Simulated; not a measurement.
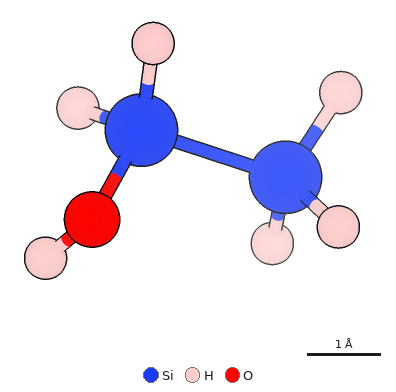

Si$_{2}$H$_{6}$O, before the relaxation. Style: ball-and-stick. Shown at a tilt.

The run prepares the start of a later molecular dynamics calculation, from a guessed geometry.

All numbers below come from an electronic-structure code, RKS PBE-D4/6-31G*.

Input file:
```yaml
crystal:
  periodic: [false, false, false]
  atoms:
    - { symbol: Si, position_ang: [0.0, 0.0, 0.0] }
    - { symbol: Si, position_ang: [0.0, 0.0, 2.22] }
    - { symbol: H, position_ang: [-1.3148, -0.4067, 2.7074] }
    - { symbol: H, position_ang: [1.0096, -0.9353, 2.7074] }
    - { symbol: H, position_ang: [0.3052, 1.342, 2.7074] }
    - { symbol: H, position_ang: [1.3768, 0.0, -0.4862] }
    - { symbol: O, position_ang: [-0.7913, 1.3709, -0.5594] }
    - { symbol: H, position_ang: [-1.7491, 1.1401, -0.7818] }
    - { symbol: H, position_ang: [-0.6877, -1.1914, -0.4862] }
basis:
  gaussian: { orbitals: "6-31G*" }
hamiltonian:
  xc: pbe
  dispersion: d4
relax:
  f_tol: 0.02
  max_steps: 40
```

Command:
```bash
dft run input.yaml --threads 1 --pin off --max-ram 2048MiB --backend cpu --events-out ev --progress --plain --runs-dir out
```

Predict the outcome.

Answer. H9 moves most after the best rigid fit: 0.34 Å. Largest moves by element: H 0.34 Å, O 0.30 Å, Si 0.11 Å. Among the contacts that change: Si1–Si2 2.220 → 2.355 Å, Si1–H9 1.459 → 1.510 Å, Si1–H6 1.460 → 1.498 Å, O7–H8 1.010 → 0.976 Å. Among the angles between lasting bonds that change: H6–Si1–O7 109.5° → 104.7°, Si1–O7–H8 109.5° → 114.2°, Si2–Si1–O7 109.5° → 113.3°. Among other motions, groups turn about Si1–O7 by about 40°. The energy falls by 28.5 kJ/mol in 8 accepted moves (11 points after the start). The largest force component goes from 1.6 to 0.015 eV/Å. The line search rejected the trial steps at points 5, 7, 10 of the run, counted from 0. The forces were under the threshold at step 8 (counted from 0), but the run went on from there.

The structure at the end:

```xyz
9

Si    0.0165   -0.0127   -0.1038
Si   -0.0209    0.0123    2.2506
H    -1.4210   -0.1783    2.7679
H     0.8250   -1.1070    2.7925
H     0.4962    1.3088    2.8048
H     1.4101    0.2232   -0.5996
O    -0.9000    1.2222   -0.8007
H    -1.8348    1.2332   -0.5201
H    -0.4225   -1.3821   -0.5631
```

The end point in the same view:

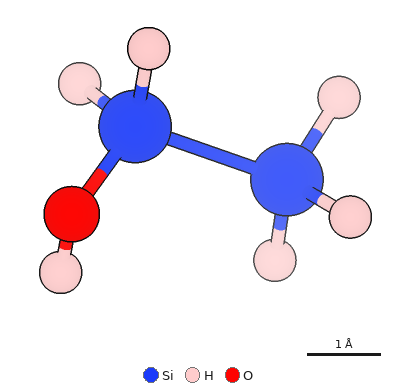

The PBE-D4/6-31G* relaxation behind this (9 atoms in its input) needed 32 s of wall time on one thread of AMD EPYC 7R43 (Zen 3), with a peak memory of 0.13 GiB. The host was shared, so the time is rough. The program was a development build.
